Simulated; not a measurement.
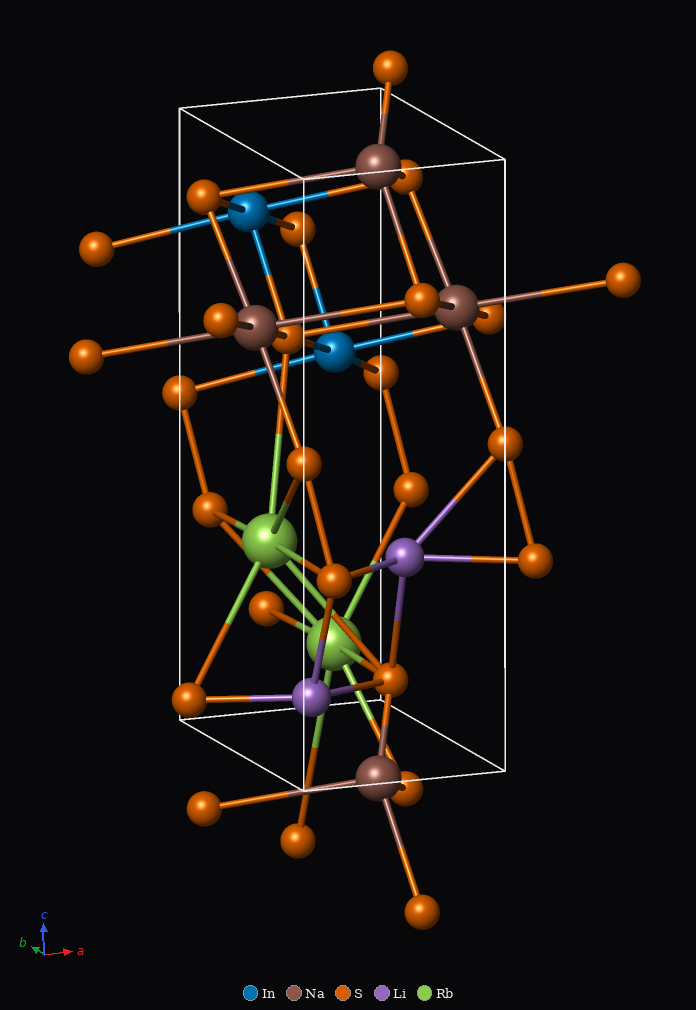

The figure gives a ball-and-stick picture of the atoms, viewed slightly off an axis. The frame is the cell (the run's own, in a reduced setting); atoms at its boundary are shown with their periodic copies. Some neighbours outside the box are added.

```
CELL_PARAMETERS angstrom
4.16401 -0.00427 -0.00346
0.96968 -7.05947 -0.00189
0.00956 -0.00177 -11.53435
ATOMIC_POSITIONS crystal
In 0.23921 0.83133 0.84286
In 0.70542 0.89260 0.59125
Na 0.53406 0.26440 0.97249
Na 0.98140 0.35857 0.71639
S 0.63084 0.06889 0.77350
S 0.08737 0.13842 0.51555
S 0.86018 0.57435 0.90889
S 0.32690 0.65852 0.65531
Li 0.64796 0.23538 0.33356
Li 0.17470 0.22132 0.12187
S 0.68383 0.40894 0.11177
S 0.18387 0.05258 0.33139
Rb 0.69391 0.88010 0.11658
Rb 0.18468 0.57443 0.33599
```

Electronic-structure method: unnamed code, DFT, PAW plane waves, r2SCAN. Parameters: plane waves up to 500 eV, k-points about 0.30 Å⁻¹ apart, cold smearing of 0.015 eV, no spin polarisation.

### Predict the Bader charges.

Rb +0.65 to +0.76 e; Na +0.79 to +0.85 e; Li +0.85 to +0.89 e; In +0.76 to +1.05 e; S -1.52 to -0.74 e.

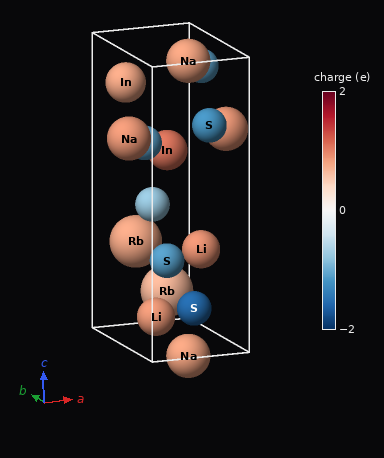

The atoms coloured by those charges.

Where the cell comes from: a stack of two materials, with the atoms shaken. No relaxation was applied. It went into a calculation with the program.

At this level of theory the cell isn't at rest (forces up to 6.4 eV/Å), so its distances can differ from those at equilibrium, the more so the softer the solid.

Timing: the run behind this (14 atoms in its input) needed 2.6 min of wall time on 2 threads (processor not recorded). The program was a development build.
